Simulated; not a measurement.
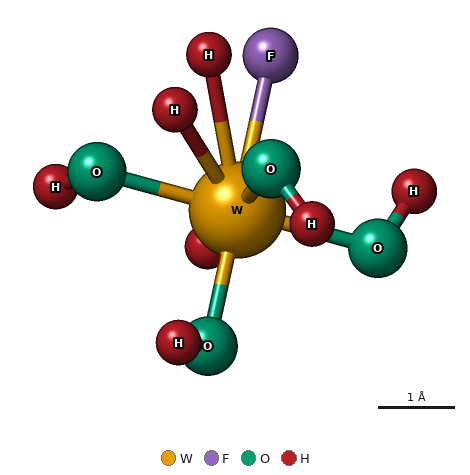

**Figure 1.** The input geometry (ball-and-stick view, seen at a tilt). Sticks mark near contacts. Bond lengths as drawn: F–W 2.20 Å, H–O 1.01 Å, H–W 1.72 to 2.16 Å and O–W 1.94 Å.

# Geometry relaxation, with input and output: WH$_{7}$O$_{4}$F (part 1 of 2)

WH$_{7}$O$_{4}$F, computed with RKS B3LYP-D4/def2-SVP.

The input holds or restrains some coordinates. It belongs to a series of runs on one base structure; here: pulled along the bonds that form and break, towards end A.

The program's output
```
The last accepted step is kept in [file] (removed where the run ends without a failure and the disk answers)
Engine: dft, aarch64-unknown-linux-gnu
Functional definition: B3LYP
  parameter a0 = 0.2
  parameter ax = 0.72
  parameter ac = 0.81
  exchange = (1 - a0 - ax)*slater_x + ax*b88_x + a0*exact_x
  correlation = (1 - ac)*vwn_rpa_c + ac*lyp_c
1442 factors; integrals over basis functions are off by at most 3.6e-4 eV
mean field evaluation 1: about -12811.6511 eV, gradient 1.1e2 eV
mean field evaluation 2: about -12581.9981 eV, gradient 3.3e2 eV
mean field evaluation 4: about -12831.1721 eV, gradient 4.1e1 eV
mean field evaluation 8: about -12834.7354 eV, gradient 1.2e0 eV
mean field evaluation 16: about -12834.8134 eV, gradient 2.0e-3 eV
mean field -12834.81337877 eV, -471.6706919207 hartree, gradient 8.9e-5 eV, S^2 0.000000; 0 other end points of the search recorded, 0 dependent functions left out
the calculation of the forces begins
reference -12834.81371942 eV, -471.6707044396 hartree; 31, 31 occupied and 106, 106 virtual orbitals, 1442 factors
relax step   1: F+E_penalty+E_count = -12835.30014369 eV  Δ(F+E_penalty+E_count) = +0.000e0 eV  max|allowed force component| = 4.603e0 eV/Å  E_restraint = 22.46411009 eV  max|allowed force component, restraints' pulls added| = 2.457e1 eV/Å  Δτ_max = 0.0000 Å  (35 SCF iters, accepted)
  distance W 0 - H 11 = 2.0200 Å
  distance H 12 - F 1 = 1.5214 Å
  distance W 0 - F 1 = 2.2000 Å
  distance H 12 - H 11 = 1.1148 Å
these checks for a lower state are left out or cut short: starts, cluster_reference, orbital_swaps, neighbouring_geometries, increment
1442 factors; integrals over basis functions are off by at most 4.4e-4 eV
mean field -12835.95827436 eV, -471.7127660576 hartree, gradient 2.4e-5 eV, S^2 0.000000; 0 other end points of the search recorded, 0 dependent functions left out
[... from here on the field's lines of each further geometry are left out, up to the last ...]
relax step   2: F+E_penalty+E_count = -12836.44790625 eV  Δ(F+E_penalty+E_count) = -1.148e0 eV  max|allowed force component| = 4.847e0 eV/Å  E_restraint = 10.14803111 eV  max|allowed force component, restraints' pulls added| = 1.583e1 eV/Å  Δτ_max = 0.1949 Å  (50 SCF iters, accepted)
relax step   3: F+E_penalty+E_count = -12837.53598463 eV  Δ(F+E_penalty+E_count) = -1.088e0 eV  max|allowed force component| = 5.162e0 eV/Å  E_restraint = 3.00836878 eV  max|allowed force component, restraints' pulls added| = 7.479e0 eV/Å  Δτ_max = 0.1948 Å  (50 SCF iters, accepted)
relax step   4: F+E_penalty+E_count = -12838.44245316 eV  Δ(F+E_penalty+E_count) = -9.065e-1 eV  max|allowed force component| = 4.356e0 eV/Å  E_restraint = 0.60572760 eV  max|allowed force component, restraints' pulls added| = 4.087e0 eV/Å  Δτ_max = 0.1948 Å  (43 SCF iters, accepted)
relax step   5: F+E_penalty+E_count = -12839.24317640 eV  Δ(F+E_penalty+E_count) = -8.007e-1 eV  max|allowed force component| = 2.757e0 eV/Å  E_restraint = 0.05425067 eV  max|allowed force component, restraints' pulls added| = 2.576e0 eV/Å  Δτ_max = 0.1947 Å  (43 SCF iters, accepted)
relax step   6: F+E_penalty+E_count = -12839.69172380 eV  Δ(F+E_penalty+E_count) = -4.485e-1 eV  max|allowed force component| = 2.152e0 eV/Å  E_restraint = 0.06064799 eV  max|allowed force component, restraints' pulls added| = 2.122e0 eV/Å  Δτ_max = 0.2000 Å  (42 SCF iters, accepted)
relax step   7: F+E_penalty+E_count = -12840.12035020 eV  Δ(F+E_penalty+E_count) = -4.286e-1 eV  max|allowed force component| = 1.226e0 eV/Å  E_restraint = 0.07180209 eV  max|allowed force component, restraints' pulls added| = 1.075e0 eV/Å  Δτ_max = 0.2000 Å  (41 SCF iters, accepted)
relax step   8: F+E_penalty+E_count = -12840.30428214 eV  Δ(F+E_penalty+E_count) = -1.839e-1 eV  max|allowed force component| = 1.315e0 eV/Å  E_restraint = 0.06764713 eV  max|allowed force component, restraints' pulls added| = 5.247e-1 eV/Å  Δτ_max = 0.2000 Å  (40 SCF iters, accepted)
relax step   9: F+E_penalty+E_count = -12840.41385993 eV  Δ(F+E_penalty+E_count) = -1.096e-1 eV  max|allowed force component| = 1.406e0 eV/Å  E_restraint = 0.06285281 eV  max|allowed force component, restraints' pulls added| = 3.530e-1 eV/Å  Δτ_max = 0.2000 Å  (39 SCF iters, accepted)
relax step  10: F+E_penalty+E_count = -12840.47607981 eV  Δ(F+E_penalty+E_count) = -6.222e-2 eV  max|allowed force component| = 1.329e0 eV/Å  E_restraint = 0.06635503 eV  max|allowed force component, restraints' pulls added| = 2.333e-1 eV/Å  Δτ_max = 0.1999 Å  (39 SCF iters, accepted)
relax step  11: F+E_penalty+E_count = -12840.51168553 eV  Δ(F+E_penalty+E_count) = -3.561e-2 eV  max|allowed force component| = 1.050e0 eV/Å  E_restraint = 0.08763603 eV  max|allowed force component, restraints' pulls added| = 1.050e0 eV/Å  Δτ_max = 0.1957 Å  (34 SCF iters, accepted)
relax step  12: F+E_penalty+E_count = -12840.58057258 eV  Δ(F+E_penalty+E_count) = -6.889e-2 eV  max|allowed force component| = 1.255e0 eV/Å  E_restraint = 0.06795576 eV  max|allowed force component, restraints' pulls added| = 4.182e-1 eV/Å  Δτ_max = 0.2000 Å  (34 SCF iters, accepted)
relax step  13: F+E_penalty+E_count = -12840.66772276 eV  Δ(F+E_penalty+E_count) = -8.715e-2 eV  max|allowed force component| = 1.350e0 eV/Å  E_restraint = 0.05805499 eV  max|allowed force component, restraints' pulls added| = 4.332e-1 eV/Å  Δτ_max = 0.1998 Å  (39 SCF iters, accepted)
relax step  14: F+E_penalty+E_count = -12840.68298009 eV  Δ(F+E_penalty+E_count) = -1.526e-2 eV  max|allowed force component| = 1.785e0 eV/Å  E_restraint = 0.06155605 eV  max|allowed force component, restraints' pulls added| = 1.785e0 eV/Å  Δτ_max = 0.1927 Å  (39 SCF iters, accepted)
relax step  15: F+E_penalty+E_count = -12840.79586705 eV  Δ(F+E_penalty+E_count) = -1.129e-1 eV  max|allowed force component| = 1.358e0 eV/Å  E_restraint = 0.06226594 eV  max|allowed force component, restraints' pulls added| = 7.352e-1 eV/Å  Δτ_max = 0.0790 Å  (34 SCF iters, accepted)
relax step  16: F+E_penalty+E_count = -12840.84732797 eV  Δ(F+E_penalty+E_count) = -5.146e-2 eV  max|allowed force component| = 1.447e0 eV/Å  E_restraint = 0.06433331 eV  max|allowed force component, restraints' pulls added| = 6.853e-1 eV/Å  Δτ_max = 0.1999 Å  (39 SCF iters, accepted)
relax step  17: F+E_penalty+E_count = -12840.90082371 eV  Δ(F+E_penalty+E_count) = -5.350e-2 eV  max|allowed force component| = 1.247e0 eV/Å  E_restraint = 0.09915320 eV  max|allowed force component, restraints' pulls added| = 8.240e-1 eV/Å  Δτ_max = 0.1735 Å  (34 SCF iters, accepted)
relax step  18: F+E_penalty+E_count = -12840.89806603 eV  Δ(F+E_penalty+E_count) = +2.758e-3 eV  max|allowed force component| = 1.288e0 eV/Å  E_restraint = 0.07706518 eV  max|allowed force component, restraints' pulls added| = 7.045e-1 eV/Å  Δτ_max = 0.0726 Å  (34 SCF iters, accepted)
relax step  19: F+E_penalty+E_count = -12840.90367701 eV  Δ(F+E_penalty+E_count) = -5.611e-3 eV  max|allowed force component| = 1.501e0 eV/Å  E_restraint = 0.06807838 eV  max|allowed force component, restraints' pulls added| = 1.756e-1 eV/Å  Δτ_max = 0.1499 Å  (33 SCF iters, accepted)
relax step  20: F+E_penalty+E_count = -12840.91671093 eV  Δ(F+E_penalty+E_count) = -1.303e-2 eV  max|allowed force component| = 1.606e0 eV/Å  E_restraint = 0.08483593 eV  max|allowed force component, restraints' pulls added| = 5.980e-1 eV/Å  Δτ_max = 0.1284 Å  (35 SCF iters, rejected (line search))
the calculation of the forces begins
reference -12840.45302230 eV, -471.8779449980 hartree; 31, 31 occupied and 106, 106 virtual orbitals, 1439 factors
relax step  21: F+E_penalty+E_count = -12840.90874624 eV  Δ(F+E_penalty+E_count) = -5.069e-3 eV  max|allowed force component| = 1.570e0 eV/Å  E_restraint = 0.06717605 eV  max|allowed force component, restraints' pulls added| = 8.533e-2 eV/Å  Δτ_max = 0.0642 Å  (35 SCF iters, accepted)
  distance W 0 - H 11 = 2.9281 Å
  distance H 12 - F 1 = 2.1289 Å
  distance W 0 - F 1 = 1.8812 Å
  distance H 12 - H 11 = 0.7180 Å
1439 factors; integrals over basis functions are off by at most 5.1e-4 eV
mean field evaluation 192: about -12840.4527 eV, gradient 3.2e-3 eV
```

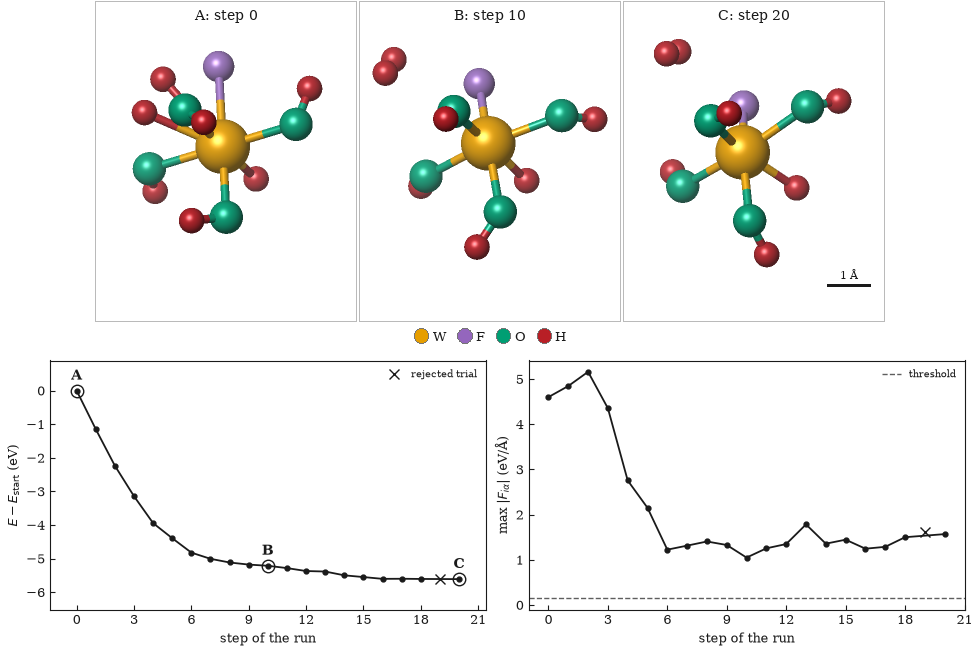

**Figure 2.** Frames of the restrained relaxation (ball-and-stick view, seen at a tilt) above the curves, on which the letters mark them (the first geometry is step 0 here and step 1 in the log).

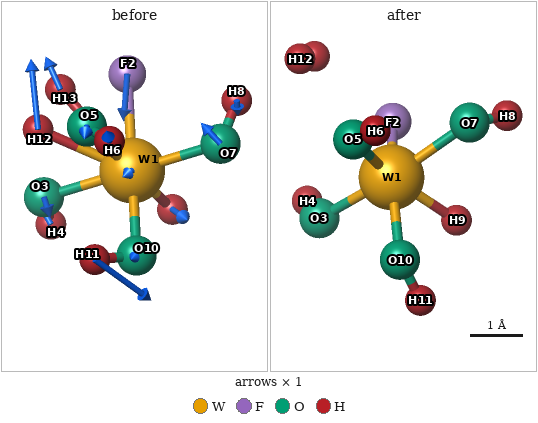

**Figure 3.** Before (left) and after (right) the restrained relaxation, at one scale (ball-and-stick view, seen at a tilt). The blue arrows give the displacements, at true length. The energy falls by 5.609 eV in 20 geometry steps. Largest force component: 4.6 eV/Å at the start, 1.6 eV/Å at the end. The line search rejected the trial step at point 19 (counted from 0) and went back. The largest move after the best rigid fit is that of H11, 1.56 Å. By element the largest moves are H 1.56 Å, F 0.95 Å, O 0.57 Å, W 0.31 Å. Distances before and after: W1–H12 2.020 → 2.928 Å, W1–H13 2.156 → 2.906 Å, H12–H13 1.115 → 0.718 Å, W1–F2 2.200 → 1.881 Å. New bonds form: H12–H13 (1.11 → 0.72 Å). Bonds break: W1–H12 (2.02 → 2.93 Å), W1–H13 (2.16 → 2.91 Å). Among the angles that change: O5–W1–H9 180.0° → 150.3°, F2–W1–O5 90.0° → 117.2°, F2–W1–O10 180.0° → 156.6°. (Atoms are counted from 1 in the order of the input.)

```
mean field -12840.45268234 eV, -471.8779325046 hartree, gradient 1.1e-5 eV, S^2 0.000000; 1 other end points of the search recorded, 0 dependent functions left out
the calculation of the forces begins
reference -12840.45302230 eV, -471.8779449980 hartree; 31, 31 occupied and 106, 106 virtual orbitals, 1439 factors
Total energy: -12840.90908621 eV, -471.8947050373 hartree
Atom 0 at     0.121065     0.178500    -0.204300 Å, force    -0.242964     0.225126    -1.001220 eV/Å
Atom 1 at     0.441869    -0.508838     1.517179 Å, force     0.063717    -0.635652     0.774910 eV/Å
Atom 2 at     1.952876    -0.312395    -0.370461 Å, force    -0.006849     0.006278     0.023503 eV/Å
Atom 3 at     2.427752    -0.719843     0.368650 Å, force     0.000148     0.004413    -0.017282 eV/Å
Atom 4 at     0.000011     2.061698    -0.377423 Å, force    -0.015522     0.023002    -0.003736 eV/Å
Atom 5 at    -0.755706     2.594307    -0.668523 Å, force     0.025738    -0.021536    -0.011958 eV/Å
Atom 6 at    -1.683681     0.351576     0.452714 Å, force     0.004872    -0.040852    -0.009608 eV/Å
Atom 7 at    -2.125467    -0.391588     0.884799 Å, force     0.015305     0.027773     0.000434 eV/Å
Atom 8 at    -0.500832    -1.392244    -0.517381 Å, force    -0.012337     0.009511    -0.004514 eV/Å
Atom 9 at    -0.037033     0.137229    -2.101881 Å, force    -0.014168    -0.001020    -0.034677 eV/Å
Atom 10 at    -0.059695    -0.694680    -2.591694 Å, force    -0.004705    -0.005416     0.011600 eV/Å
Atom 11 at     1.213283     1.959334     1.847326 Å, force     0.115821     1.569658    -0.693268 eV/Å
Atom 12 at     1.203460     1.348843     2.225094 Å, force     0.070944    -1.161285     0.965817 eV/Å
Dipole moment:    -0.136008    -0.207074    -0.083537 e Å
```

Trajectory as extended XYZ (Å, eV, eV/Å), 21 frames, from step=1 to step=21
```
13
Properties=species:S:1:pos:R:3:forces:R:3 step=1 energy=-12835.30014
W     0.0000    0.0000    0.0000    0.5228   1.8840   1.0168
F     0.0000    0.0000    2.2000   -0.7730  -0.8304  -1.4645
O     1.9400    0.0000    0.0000    1.6163  -4.6029  -0.8839
H     2.2771   -0.9519   -0.0197   -0.0038   1.3671  -0.5099
O     0.0000    1.9400    0.0000   -2.7444   3.5310  -2.9455
H    -0.6343    2.2771   -0.7100    0.6102   0.0046   0.7697
O    -1.9400    0.0000    0.0000    0.8518  -0.7549   2.1847
H    -2.2771   -0.1263    0.9437    0.1240   0.1733  -1.4802
H     0.0000   -1.7200    0.0000    0.2732  -0.8819   0.3215
O     0.0000    0.0000   -1.9400    0.6603   1.5702   1.2293
H     0.5278    0.7924   -2.2771   -0.7917  -1.5053   0.1824
H     1.3275    1.3829    0.6370   -0.8398  -0.5775   3.9019
H     0.9769    1.0177    1.6302    0.4941   0.6226  -2.3223
13
Properties=species:S:1:pos:R:3:forces:R:3 step=2 energy=-12836.44791
W    -0.0759   -0.0757    0.0225    3.1443   4.8471   1.0843
F    -0.0666   -0.0696    2.1450   -1.1680  -1.2060  -2.7558
O     1.9323   -0.0285   -0.0042   -0.7644  -3.4555  -0.6405
H     2.2817   -0.9512   -0.0253    0.1930   0.5712  -0.4015
O    -0.0144    1.9479   -0.0153   -1.9437   0.7029  -2.3249
H    -0.6351    2.2810   -0.7110    0.2176   0.0722   0.4150
O    -1.9458   -0.0076    0.0120   -0.3422  -0.9770   1.2784
H    -2.2797   -0.1259    0.9387   -0.2641   0.1291  -0.7126
H     0.0017   -1.7340    0.0033    0.2930  -1.7736  -0.0552
O     0.0004    0.0072   -1.9258   -0.0408   0.8688   1.4468
H     0.5238    0.7832   -2.2751   -0.5617  -1.2610   0.2641
H     1.4156    1.4797    0.7813   -0.5488  -0.4374   3.6187
H     1.0599    1.1052    1.5179    1.7859   1.9191  -1.2169
13
Properties=species:S:1:pos:R:3:forces:R:3 step=3 energy=-12837.53599
W    -0.1382   -0.1202    0.0396    5.0084   5.1620  -0.3191
F    -0.1410   -0.1462    2.0427   -0.5870  -0.5249  -2.4700
O     1.9036   -0.0655   -0.0114   -2.1086  -1.8653  -0.1209
H     2.2859   -0.9537   -0.0302    0.3827  -0.1892  -0.1971
O    -0.0316    1.9390   -0.0408   -0.8396  -0.9860  -0.9881
H    -0.6396    2.2834   -0.7116   -0.2438   0.2436  -0.1086
O    -1.9614   -0.0248    0.0210   -1.6987  -0.9645   0.6330
H    -2.2889   -0.1244    0.9365   -0.6215   0.1025  -0.1139
H     0.0065   -1.7681   -0.0026    0.2496  -1.7753  -0.3150
O    -0.0087    0.0128   -1.9044   -0.5319   0.3200   1.3095
H     0.5179    0.7665   -2.2704   -0.3690  -0.9895   0.2932
H     1.5125    1.5804    0.9170    0.5758   0.6674   1.0180
H     1.1808    1.2325    1.4786    0.7835   0.7993   1.3791
13
Properties=species:S:1:pos:R:3:forces:R:3 step=4 energy=-12838.44245
W    -0.1564   -0.1219    0.0181    4.3556   3.8172  -1.3724
F    -0.1718   -0.1728    1.9276   -0.2879  -0.2223  -0.7060
O     1.8563   -0.1014   -0.0093   -1.9984  -1.2702   0.0349
H     2.2924   -0.9620   -0.0328    0.3102  -0.1693  -0.0272
O    -0.0437    1.9138   -0.0600   -0.4404  -1.1286  -0.4438
H    -0.6468    2.2873   -0.7144   -0.2296   0.2604  -0.1465
O    -1.9919   -0.0544    0.0284   -1.4054  -0.8995   0.3975
H    -2.3112   -0.1216    0.9432   -0.6849   0.0229   0.0482
H     0.0138   -1.8134   -0.0166    0.0656  -0.9533  -0.3322
O    -0.0323    0.0136   -1.8930   -0.5437   0.1540   0.5948
H     0.5112    0.7425   -2.2650   -0.2626  -0.7560   0.1124
H     1.6221    1.6926    1.0326    1.1374   1.2273  -0.2328
H     1.2564    1.3096    1.5052   -0.0161  -0.0827   2.0732
13
Properties=species:S:1:pos:R:3:forces:R:3 step=5 energy=-12839.24318
W    -0.1515   -0.0950   -0.0236    2.7573   2.1261  -1.4831
F    -0.1636   -0.1531    1.8378   -0.1722  -0.1177   0.7956
O     1.8128   -0.1498   -0.0134   -1.4306  -0.9223  -0.0116
H     2.2947   -0.9889   -0.0275    0.1486   0.0540   0.0860
O    -0.0567    1.9020   -0.0886   -0.3050  -0.7687  -0.2856
H    -0.6628    2.3048   -0.7244   -0.0723   0.2754  -0.0469
O    -2.0160   -0.1156    0.0362   -0.5566  -0.6565   0.3736
H    -2.3395   -0.1302    0.9517   -0.5336  -0.1177  -0.0608
H     0.0135   -1.8366   -0.0520   -0.1084  -0.2484  -0.3087
O    -0.0794    0.0121   -1.9083   -0.2976   0.1511  -0.1504
H     0.5015    0.6955   -2.2958   -0.2193  -0.5458  -0.0937
H     1.7157    1.7906    1.1725    1.1525   1.2474  -0.5450
H     1.3293    1.3761    1.5996   -0.3626  -0.4769   1.7305
13
Properties=species:S:1:pos:R:3:forces:R:3 step=6 energy=-12839.69172
W    -0.1304   -0.0545   -0.0598    2.1517   1.7267  -1.3847
F    -0.1243   -0.0849    1.8071   -0.1142  -0.2280   0.7256
O     1.8109   -0.1690   -0.0727   -1.2015  -0.9722   0.2186
H     2.2868   -1.0037    0.0717    0.0930   0.2743   0.0435
O    -0.0366    1.9284   -0.1586   -0.3493  -0.6965  -0.2441
H    -0.6850    2.3607   -0.7330    0.0580   0.2604   0.0189
O    -1.9977   -0.1349    0.0532   -0.3109  -0.5046   0.4498
H    -2.3165   -0.2556    0.9630   -0.4524  -0.1058  -0.1299
H    -0.0699   -1.8177   -0.0989   -0.0345  -0.0404  -0.2364
O    -0.1214    0.0007   -1.9473   -0.2209   0.1195  -0.1443
H     0.4607    0.6420   -2.3945   -0.2004  -0.4199  -0.0704
H     1.7296    1.7723    1.2517    0.9029   0.9366  -0.7220
H     1.3917    1.4281    1.7823   -0.3215  -0.3500   1.4754
```

The B3LYP-D4/def2-SVP relaxation behind this (13 atoms in its input) took 74 s of wall time on 4 threads of Arm Neoverse V1, with a peak memory of 0.4 GiB. Launch command: `dft run input.yaml --threads 4 --pin off --max-ram 5120MiB --backend cpu --events-out ev --progress --plain --runs-dir out`. The host was shared, so the time is rough. The program was a development build.
